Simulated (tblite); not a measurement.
# Molecular dynamics of C2H4F2Ge (part 1 of 2)

The run: molecular dynamics of C2H4F2Ge. Method and program: GFN2-xTB, R-SCC, GBSA solvent cs2 (tblite 0.8.0).

A bond length was changed on purpose from its optimised value.

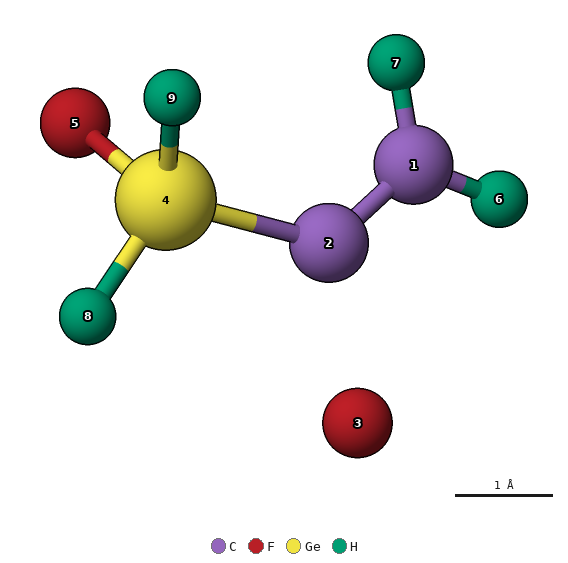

The starting structure (ball-and-stick view, seen at a tilt; atoms are numbered from 1 in the order of the input). Sticks mark near contacts.

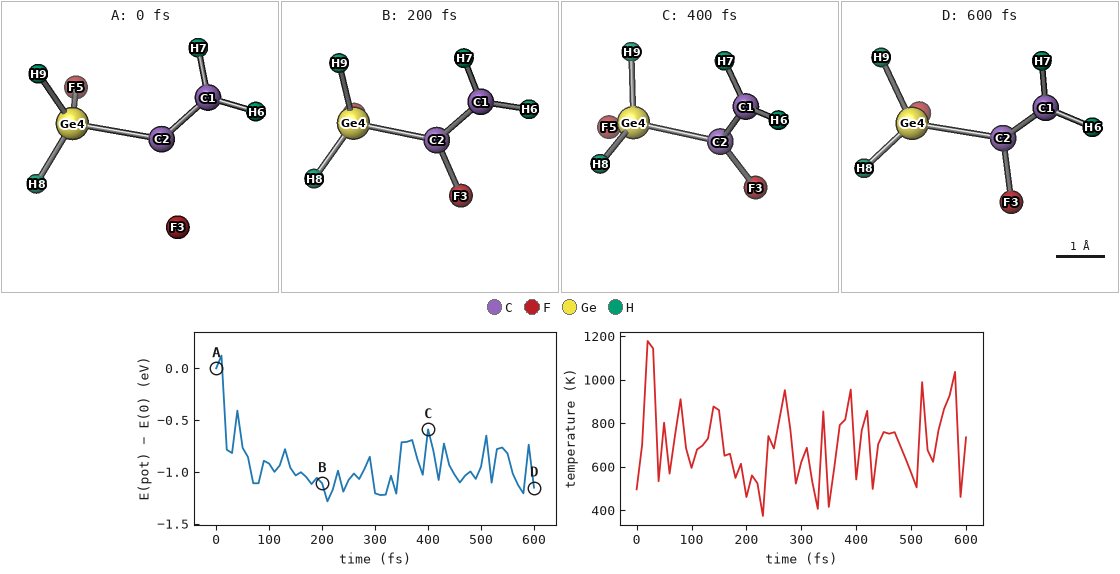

Frames of the molecular dynamics (ball-and-stick, seen at a tilt) above the curves, on which the letters mark them. The trajectory kept here has 61 frames over 600 fs. The temperature starts at 497 K, ranges from 374 to 1178 K and averages 704 K over the second half. The potential energy ends 1.150 eV below its first value. After an unweighted best fit of the last frame on the first, the root-mean-square displacement is 0.52 Å, and F3 has moved furthest (0.91 Å).

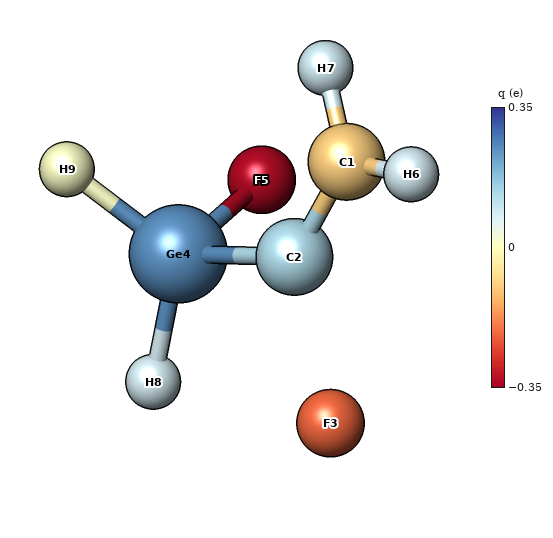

Mulliken charges, as the colour of each atom (ball-and-stick view, seen at a tilt; atoms are numbered from 1 in the order of the input). By element: C −0.09 to +0.13, F −0.33 to −0.21, Ge +0.24 and H +0.01 to +0.09 e.

The input that produced these results follows, with the program's output.

**Input (xtb_job.py)**
```python
import json
import numpy as np
from ase import Atoms
from ase.units import Bohr
from tblite.ase import TBLite
from ase.units import Hartree
from ase.units import Debye
from ase import units
from ase.md.velocitydistribution import MaxwellBoltzmannDistribution, Stationary, ZeroRotation
from ase.md.langevin import Langevin

system = Atoms(["C", "C", "F", "Ge", "F", "H", "H", "H", "H"], positions=Bohr * np.array([
    [2.694107, 1.511441, -0.114687],
    [1.285184, -0.544619, -0.136854],
    [2.780297, -3.736990, -0.808703],
    [-2.376954, -0.851076, 0.420407],
    [-3.740297, 0.978462, -1.969208],
    [4.694873, 1.467542, -0.494428],
    [1.827554, 3.310951, 0.266640],
    [-3.341754, -3.462545, -0.105182],
    [-3.395573, 0.414228, 2.749948],
]))
start = system.get_positions()

system.calc = TBLite(method="GFN2-xTB", charge=0, solvation=("gbsa", "cs2"), verbosity=0)
MaxwellBoltzmannDistribution(system, temperature_K=600, rng=np.random.default_rng(914))
Stationary(system)
ZeroRotation(system)
dyn = Langevin(system, timestep=1.0 * units.fs, temperature_K=600, friction=0.02 / units.fs, fixcm=False, rng=np.random.default_rng(914), trajectory="md.traj", logfile="-", loginterval=10)
dyn.run(600)
print(f"Potential energy: {system.get_potential_energy() / Hartree:.6f} Eh")
print(f"Dipole: {np.linalg.norm(system.get_dipole_moment()) / Debye:.4f} D")
print("Charges:", np.round(system.get_charges(), 4))
print("Final positions (angstrom):")
for a in system:
    print(f"{a.symbol:<2} {a.x:12.6f} {a.y:12.6f} {a.z:12.6f}")
json.dump(dict(energy=system.get_potential_energy(), forces=system.get_forces().tolist(), dipole=system.get_dipole_moment().tolist(), charges=system.get_charges().tolist(),
               symbols=system.get_chemical_symbols(), start=start.tolist(), final=system.positions.tolist()), open("results.json", "w"))
```

Launch command:
```bash
python xtb_job.py
```

**Log**
```
Time[ps]      Etot[eV]     Epot[eV]     Ekin[eV]    T[K]
0.0000        -479.9647    -480.5428       0.5781   496.9
0.0100        -479.6047    -480.4201       0.8155   701.0
0.0200        -479.9573    -481.3279       1.3706  1178.1
0.0300        -480.0288    -481.3597       1.3309  1144.0
0.0400        -480.3291    -480.9504       0.6213   534.1
0.0500        -480.3760    -481.3099       0.9339   802.8
0.0600        -480.7364    -481.3980       0.6617   568.8
0.0700        -480.7823    -481.6510       0.8687   746.8
0.0800        -480.5915    -481.6511       1.0596   910.8
0.0900        -480.6370    -481.4342       0.7973   685.3
0.1000        -480.7692    -481.4614       0.6922   595.0
0.1100        -480.7509    -481.5413       0.7904   679.5
0.1200        -480.6672    -481.4792       0.8120   698.0
0.1300        -480.4726    -481.3223       0.8497   730.4
0.1400        -480.4808    -481.5014       1.0207   877.4
0.1500        -480.5747    -481.5758       1.0012   860.6
0.1600        -480.7870    -481.5443       0.7574   651.0
0.1700        -480.8225    -481.5904       0.7679   660.1
0.1800        -481.0204    -481.6590       0.6386   549.0
0.1900        -480.8840    -481.5986       0.7146   614.3
0.2000        -481.1144    -481.6508       0.5364   461.1
0.2100        -481.1735    -481.8259       0.6523   560.7
0.2200        -481.1039    -481.7146       0.6106   524.9
0.2300        -481.0942    -481.5297       0.4355   374.3
0.2400        -480.8693    -481.7320       0.8627   741.6
0.2500        -480.8234    -481.6194       0.7959   684.2
0.2600        -480.6053    -481.5571       0.9519   818.2
0.2700        -480.5025    -481.6105       1.1079   952.4
0.2800        -480.6150    -481.5125       0.8976   771.5
0.2900        -480.7866    -481.3952       0.6085   523.1
0.3000        -481.0240    -481.7482       0.7242   622.5
0.3100        -480.9649    -481.7649       0.8001   687.7
0.3200        -481.1440    -481.7611       0.6171   530.5
0.3300        -481.1054    -481.5786       0.4732   406.8
0.3400        -480.7572    -481.7514       0.9942   854.6
0.3500        -480.7720    -481.2558       0.4838   415.9
0.3600        -480.5580    -481.2521       0.6941   596.7
0.3700        -480.3127    -481.2339       0.9212   791.9
0.3800        -480.4700    -481.4210       0.9511   817.5
0.3900        -480.4583    -481.5695       1.1111   955.1
0.4000        -480.5007    -481.1310       0.6303   541.8
0.4100        -480.4438    -481.3365       0.8928   767.4
0.4200        -480.6223    -481.6197       0.9973   857.3
0.4300        -480.6884    -481.2680       0.5797   498.3
0.4400        -480.6572    -481.4765       0.8192   704.2
0.4500        -480.6839    -481.5679       0.8840   759.9
0.4600        -480.7690    -481.6441       0.8751   752.3
0.4700        -480.6938    -481.5773       0.8834   759.4
0.4800        -480.7251    -481.5371       0.8120   698.0
0.4900        -480.8679    -481.6092       0.7413   637.2
0.5000        -480.8252    -481.4918       0.6666   573.0
0.5100        -480.6034    -481.1916       0.5881   505.6
0.5200        -480.4951    -481.6459       1.1508   989.2
0.5300        -480.5342    -481.3216       0.7874   676.8
0.5400        -480.5815    -481.3063       0.7248   623.0
0.5500        -480.4674    -481.3632       0.8959   770.1
0.5600        -480.5517    -481.5594       1.0077   866.2
0.5700        -480.5909    -481.6688       1.0780   926.6
0.5800        -480.5429    -481.7486       1.2058  1036.5
0.5900        -480.7414    -481.2786       0.5372   461.7
0.6000        -480.8375    -481.6933       0.8558   735.6
Potential energy: -17.701901 Eh
Dipole: 4.1733 D
Charges: [-0.0913  0.1306 -0.2127  0.2425 -0.329   0.0819  0.0885  0.0813  0.0083]
Final positions (angstrom):
C      1.658418     0.809490    -0.432569
C      0.599297     0.062113    -0.699843
F      0.806582    -1.267906    -0.949764
Ge    -1.322451     0.182181    -0.226855
F     -1.985598     0.337754    -1.877722
H      2.738818     0.505457    -0.532332
H      1.626154     1.795488    -0.108686
H     -2.130224    -0.850873     0.215429
H     -1.919230     1.512411     0.317783
```

**Trajectory as extended XYZ (Å, eV, eV/Å), 23 of the 61 frames kept, from step=0 to step=600**
```
9
Properties=species:S:1:pos:R:3:forces:R:3 step=0 time_fs=0.0 energy=-480.54282 temperature=496.9
C     1.4257    0.7998   -0.0607   -0.0790  -1.9093  -0.2535
C     0.6801   -0.2882   -0.0724    1.1451  -0.7798  -0.2790
F     1.4713   -1.9775   -0.4279   -1.4277   3.1413   0.6427
Ge   -1.2578   -0.4504    0.2225    0.1241  -0.8346   0.0057
F    -1.9793    0.5178   -1.0421    0.0861   0.0979  -0.1040
H     2.4844    0.7766   -0.2616    0.0760   0.0957  -0.0018
H     0.9671    1.7521    0.1411   -0.1356   0.0441   0.0362
H    -1.7684   -1.8323   -0.0557    0.0214   0.0680  -0.0145
H    -1.7969    0.2192    1.4552    0.1897   0.0767  -0.0318
9
Properties=species:S:1:pos:R:3:forces:R:3 step=30 time_fs=30.0 energy=-481.35972 temperature=1144.0
C     1.3993    0.5380    0.0694    0.0075   3.2483   0.6080
C     0.7192   -0.5140   -0.1718   -2.9019  -0.5266   0.7395
F     1.3447   -1.6256   -0.2783    0.8049  -3.1787  -0.9940
Ge   -1.2702   -0.4193    0.2537   -1.0888   0.1335  -1.3109
F    -2.0867    0.6358   -1.2723    0.7717  -0.8094   1.2117
H     2.4397    0.5645   -0.0860    0.9222   0.3550   0.1515
H     0.7793    1.3828    0.3663    0.7098   0.3576  -0.3216
H    -2.3327   -1.6311    0.1187    0.7647   0.6475   0.1539
H    -1.5181    0.6111    1.3738    0.0099  -0.2272  -0.2382
9
Properties=species:S:1:pos:R:3:forces:R:3 step=50 time_fs=50.0 energy=-481.30987 temperature=802.8
C     1.3232    0.6033    0.1575    2.0426   2.7984   0.0579
C     0.5978   -0.4256   -0.0979   -0.4898  -3.1588  -0.3547
F     1.3168   -1.6991   -0.3115   -1.2827   2.0100   0.2240
Ge   -1.3292   -0.4088    0.2456   -0.6645  -0.3202   0.3399
F    -1.9548    0.5222   -1.1565    0.0322  -0.2483   0.3566
H     2.3689    0.4247    0.0563    0.9357  -0.1177   0.0195
H     1.2071    1.7203    0.3192   -0.8883  -1.7769  -0.1328
H    -2.4118   -1.5370    0.5875    0.7781   0.5295  -0.5322
H    -1.2246    0.5503    1.4051   -0.4633   0.2839   0.0219
9
Properties=species:S:1:pos:R:3:forces:R:3 step=80 time_fs=80.0 energy=-481.65107 temperature=910.8
C     1.4551    0.6384    0.2659   -2.1659  -1.4769  -0.5723
C     0.6161   -0.4360   -0.0350    3.2799   1.7098   1.0974
F     1.1778   -1.6785   -0.4357   -0.8258   1.8687   0.2252
Ge   -1.2771   -0.4334    0.2786   -1.1514  -0.7075  -0.4700
F    -1.8866    0.4022   -1.2221    0.1457  -0.0721   0.5562
H     2.4954    0.6089   -0.0880   -0.5952   0.1858   0.6377
H     0.9904    1.5741    0.7829    0.9519  -1.7989  -1.2597
H    -1.8197   -1.8297   -0.0270    0.0314   0.2797   0.1671
H    -1.9574    0.2695    1.4545    0.3295   0.0113  -0.3816
9
Properties=species:S:1:pos:R:3:forces:R:3 step=110 time_fs=110.0 energy=-481.54135 temperature=679.5
C     1.6002    0.6847    0.2250    0.7876   2.0782   1.1297
C     0.7021   -0.2336    0.2092   -1.4210  -2.7157  -1.7618
F     0.8942   -1.4737   -0.5621    0.7535   1.1398   0.9319
Ge   -1.2548   -0.5620    0.2657   -1.1663   1.1444   0.1444
F    -1.8799    0.3007   -1.1873    0.3270  -0.0253  -0.1918
H     2.6631    0.6108   -0.0374   -0.7634   0.0121  -0.0818
H     1.2207    1.6154    0.7257    0.8207  -0.8025  -0.4617
H    -1.4438   -1.9361   -0.2308   -0.0930  -0.4647   0.0915
H    -2.4168    0.1331    1.0521    0.7549  -0.3663   0.1997
9
Properties=species:S:1:pos:R:3:forces:R:3 step=140 time_fs=140.0 energy=-481.50144 temperature=877.4
C     1.6926    0.4869    0.2886   -2.7095  -1.8079  -0.3489
C     0.5520   -0.2646    0.0498    4.3379   0.1490  -0.2171
F     0.8726   -1.3634   -0.7762   -0.3182   0.2540  -0.2480
Ge   -1.3282   -0.6268    0.3242   -0.0333  -0.8509  -0.2911
F    -1.7751    0.2292   -1.1538   -0.5435   0.2275   0.1765
H     2.6703    0.3259   -0.1951   -0.9787  -0.0577   0.3832
H     1.5727    1.1822    1.0736    0.2239   0.9194   0.2774
H    -1.7556   -2.0675   -0.0902    0.3675   0.6436   0.1441
H    -1.8749   -0.2864    1.6685   -0.3462   0.5230   0.1239
9
Properties=species:S:1:pos:R:3:forces:R:3 step=160 time_fs=160.0 energy=-481.54434 temperature=651.0
C     1.5228    0.3549    0.3840   -1.2544  -4.3800  -3.5975
C     0.5372   -0.5336   -0.0392    3.2115   2.3844   1.1378
F     0.9749   -1.4378   -0.9782   -0.7591   0.1481   0.6876
Ge   -1.3614   -0.6431    0.3767   -0.2029  -0.0060  -1.5951
F    -1.8609    0.2469   -1.1539    0.0011  -0.1990   0.1688
H     2.4642    0.1924   -0.1714   -0.3714   0.3553   0.6535
H     1.3902    1.1988    0.9189   -0.5073   1.9041   1.7151
H    -1.7188   -2.0128   -0.0957   -0.2834  -0.2372   0.2225
H    -2.2934    0.2104    1.1370    0.1661   0.0303   0.6073
```

The tblite run behind this (9 atoms in its input) needed 2.8 s on one thread of Arm Neoverse V1. The host was shared with other jobs, which can slow a run.
